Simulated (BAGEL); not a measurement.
**C2H7NSi (SMILES C=N[SiH2]C): HF/6-31G(d) (density fitting with cc-pvqz-jkfit, spherical functions)**

What is the vertical singlet–triplet gap of C2H7NSi at HF/6-31G* (density fitting with cc-pvqz-jkfit, spherical functions)? 

The calculation is run with BAGEL 1.2.2.

2 further runs of the same task are left out: 2 set aside as unsound or not needed.

### 1 Starting point

The species is C2H7NSi (11 atoms), meant as a singlet with charge 0. As SMILES, `C=N[SiH2]C`. The coordinates come from a PBE0-D4/def2-TZVP relaxation. This is one conformer, not always the lowest.

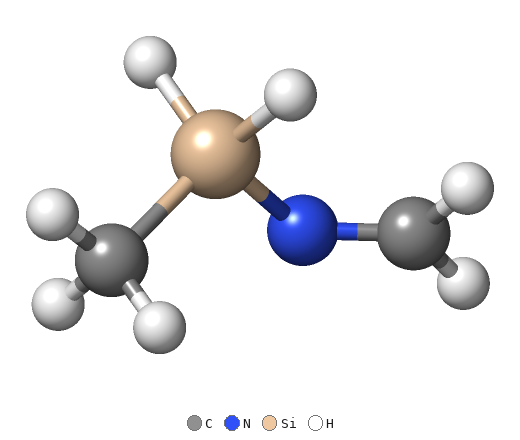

The structure, seen from a chosen angle (carbon grey, nitrogen blue, silicon light orange, hydrogen white).

### 2 A single-point energy at HF/6-31G(d) (density fitting with cc-pvqz-jkfit, spherical functions)

Contents of input.json:

```json
{ "bagel" : [

{
  "title" : "molecule",
  "basis" : "6-31gs.json",
  "df_basis" : "cc-pvqz-jkfit",
  "angstrom" : "true",
  "geometry" : [
    { "atom" : "C", "xyz" : [      -0.763200,       2.027200,       0.389900 ] },
    { "atom" : "N", "xyz" : [      -0.749500,       1.001600,      -0.336400 ] },
    { "atom" : "Si", "xyz" : [      -0.379200,      -0.602800,       0.247400 ] },
    { "atom" : "C", "xyz" : [       1.068600,      -1.271000,      -0.713200 ] },
    { "atom" : "H", "xyz" : [      -0.997700,       3.009000,      -0.039500 ] },
    { "atom" : "H", "xyz" : [      -0.550300,       2.023600,       1.471900 ] },
    { "atom" : "H", "xyz" : [      -0.075100,      -0.581600,       1.713400 ] },
    { "atom" : "H", "xyz" : [      -1.590400,      -1.434700,       0.023400 ] },
    { "atom" : "H", "xyz" : [       0.849500,      -1.270200,      -1.783000 ] },
    { "atom" : "H", "xyz" : [       1.292800,      -2.296000,      -0.407900 ] },
    { "atom" : "H", "xyz" : [       1.959900,      -0.662200,      -0.545500 ] }
  ]
},

{ "title" : "hf" },

{ "title" : "print", "file" : "orbitals.molden", "orbitals" : "true" }

]}
```

The basis set 6-31G* is read from a file made from the Basis Set Exchange's data (not shown).

Launch:

```sh
$ BAGEL_NUM_THREADS=1 BAGEL input.json > input.out
```

The log of the run:

```text
* using 1 threads per process

  ===============================================================
  ===============================================================

  *** Geometry ***

  { "atom" : "C", "xyz" : [     -1.442239,      3.830853,      0.736804 ] },
  { "atom" : "N", "xyz" : [     -1.416350,      1.892750,     -0.635704 ] },
  { "atom" : "Si", "xyz" : [     -0.716584,     -1.139127,      0.467518 ] },
  { "atom" : "C", "xyz" : [      2.019361,     -2.401842,     -1.347753 ] },
  { "atom" : "H", "xyz" : [     -1.885380,      5.686186,     -0.074644 ] },
  { "atom" : "H", "xyz" : [     -1.039916,      3.824050,      2.781488 ] },
  { "atom" : "H", "xyz" : [     -0.141918,     -1.099065,      3.237857 ] },
  { "atom" : "H", "xyz" : [     -3.005420,     -2.711190,      0.044220 ] },
  { "atom" : "H", "xyz" : [      1.605322,     -2.400330,     -3.369382 ] },
  { "atom" : "H", "xyz" : [      2.443038,     -4.338811,     -0.770819 ] },
  { "atom" : "H", "xyz" : [      3.703674,     -1.251377,     -1.030846 ] },

  Number of auxiliary basis functions:      823

  Since a DF basis is specified, we compute 2- and 3-index integrals:
    o Being stored without compression. Storage requirement is 0.036 GB

  Number of basis functions:       74
  Number of electrons      :       40

    * METHOD: MOLECULE                             0.81

  *** RHF ***

  === Nuclear Repulsion ===
   159.5228720387

      * DIIS with orbital gradients will be used.

  === RHF iteration (6-31gs.json) ===
      0       -422.98859848          0.02036744           0.14
      1       -423.10843059          0.01272285           0.14
      2       -423.16878812          0.00223798           0.14
      3       -423.17119787          0.00070974           0.14
      4       -423.17144638          0.00015025           0.14
      5       -423.17147823          0.00005348           0.14
      6       -423.17148186          0.00001463           0.14
      7       -423.17148206          0.00000421           0.14
      8       -423.17148208          0.00000120           0.14
      9       -423.17148208          0.00000033           0.14
     10       -423.17148208          0.00000013           0.14
     11       -423.17148208          0.00000004           0.14
     12       -423.17148208          0.00000002           0.14
     13       -423.17148208          0.00000001           0.14
    * SCF iteration converged.

    * Permanent dipole moment:
           (   -0.284219,    -0.217435,    -0.458299) a.u.

    * METHOD: HF                                   2.25

    * METHOD: PRINT                                0.01

  ===============================================================
```

Run time: 3.3 s. Hardware: 1 thread of Arm Neoverse V1, shared host.

### 3 The triplet

Contents of job.json:

```json
{ "bagel" : [

{
  "title" : "molecule",
  "basis" : "6-31gs.json",
  "df_basis" : "cc-pvqz-jkfit",
  "angstrom" : true,
  "geometry" : [
    { "atom" : "C", "xyz" : [   -0.763200,    2.027200,    0.389900 ] },
    { "atom" : "N", "xyz" : [   -0.749500,    1.001600,   -0.336400 ] },
    { "atom" : "Si", "xyz" : [   -0.379200,   -0.602800,    0.247400 ] },
    { "atom" : "C", "xyz" : [    1.068600,   -1.271000,   -0.713200 ] },
    { "atom" : "H", "xyz" : [   -0.997700,    3.009000,   -0.039500 ] },
    { "atom" : "H", "xyz" : [   -0.550300,    2.023600,    1.471900 ] },
    { "atom" : "H", "xyz" : [   -0.075100,   -0.581600,    1.713400 ] },
    { "atom" : "H", "xyz" : [   -1.590400,   -1.434700,    0.023400 ] },
    { "atom" : "H", "xyz" : [    0.849500,   -1.270200,   -1.783000 ] },
    { "atom" : "H", "xyz" : [    1.292800,   -2.296000,   -0.407900 ] },
    { "atom" : "H", "xyz" : [    1.959900,   -0.662200,   -0.545500 ] }
  ]
},
{
  "title" : "uhf",
  "nopen" : 2
},
{
  "title" : "print",
  "file" : "orbitals.molden",
  "orbitals" : true
}

]}
```

The basis set 6-31G* is read from a file made from the Basis Set Exchange's data (not shown).

Launch:

```sh
$ BAGEL_NUM_THREADS=1 BAGEL job.json > job.out
```

The log of the run:

```text
* using 1 threads per process

  ===============================================================
  ===============================================================

  *** Geometry ***

  { "atom" : "C", "xyz" : [     -1.442239,      3.830853,      0.736804 ] },
  { "atom" : "N", "xyz" : [     -1.416350,      1.892750,     -0.635704 ] },
  { "atom" : "Si", "xyz" : [     -0.716584,     -1.139127,      0.467518 ] },
  { "atom" : "C", "xyz" : [      2.019361,     -2.401842,     -1.347753 ] },
  { "atom" : "H", "xyz" : [     -1.885380,      5.686186,     -0.074644 ] },
  { "atom" : "H", "xyz" : [     -1.039916,      3.824050,      2.781488 ] },
  { "atom" : "H", "xyz" : [     -0.141918,     -1.099065,      3.237857 ] },
  { "atom" : "H", "xyz" : [     -3.005420,     -2.711190,      0.044220 ] },
  { "atom" : "H", "xyz" : [      1.605322,     -2.400330,     -3.369382 ] },
  { "atom" : "H", "xyz" : [      2.443038,     -4.338811,     -0.770819 ] },
  { "atom" : "H", "xyz" : [      3.703674,     -1.251377,     -1.030846 ] },

  Number of auxiliary basis functions:      823

  Since a DF basis is specified, we compute 2- and 3-index integrals:
    o Being stored without compression. Storage requirement is 0.036 GB

  Number of basis functions:       74
  Number of electrons      :       40

    * METHOD: MOLECULE                             0.84

  *** Open-shell HF ***

  === Nuclear Repulsion ===
   159.5228720387

      * DIIS with orbital gradients will be used.

  === UHF iteration (6-31gs.json) ===
      0       -422.84351141          0.03766085           0.29
      1       -422.99785476          0.02023602           0.29
      2       -423.03900420          0.01141589           0.29
      3       -423.05469322          0.00250433           0.29
      4       -423.05805022          0.00121170           0.29
      5       -423.05884433          0.00053355           0.30
      6       -423.05913803          0.00018484           0.29
      7       -423.05918038          0.00010006           0.30
      8       -423.05919365          0.00004106           0.30
      9       -423.05919514          0.00001685           0.30
     10       -423.05919543          0.00001214           0.30
     11       -423.05919560          0.00001050           0.29
     12       -423.05919576          0.00000906           0.29
     13       -423.05919600          0.00000639           0.30
     14       -423.05919614          0.00000394           0.30
     15       -423.05919619          0.00000254           0.29
     16       -423.05919620          0.00000138           0.29
     17       -423.05919621          0.00000070           0.31
     18       -423.05919621          0.00000035           0.29
     19       -423.05919621          0.00000022           0.31
     20       -423.05919621          0.00000019           0.30
     21       -423.05919621          0.00000014           0.29
     22       -423.05919621          0.00000010           0.30
     23       -423.05919621          0.00000008           0.30
     24       -423.05919621          0.00000006           0.29
     25       -423.05919621          0.00000003           0.30
     26       -423.05919621          0.00000002           0.29
     27       -423.05919621          0.00000001           0.28
    * SCF iteration converged.

    * S^2 (UHF) is 2.0178

    * Permanent dipole moment:
           (   -0.296032,     0.274316,    -0.088478) a.u.

    * METHOD: UHF                                  8.57

    * METHOD: PRINT                                0.01

  ===============================================================
```

Run time: 9.6 s. Hardware: 1 thread of Arm Neoverse V1, shared host.

### 4 Outcome

At HF/6-31G* (density fitting with cc-pvqz-jkfit, spherical functions):

| quantity | value |
| --- | --- |
| singlet: total energy | -423.17148 Eh |
| singlet: dipole moment | 1.48 D |
| singlet: HOMO energy | -10.48 eV |
| singlet: LUMO energy | 3.84 eV |
| singlet: HOMO–LUMO gap | 14.32 eV |
| triplet: total energy | -423.05920 Eh |
| triplet: dipole moment | 1.05 D |
| triplet: ⟨S²⟩ | 2.018 |
| vertical energy of the triplet above the singlet | 3.055 eV |

In words: At this shape the triplet lies 3.06 eV (295 kJ/mol) above the singlet.
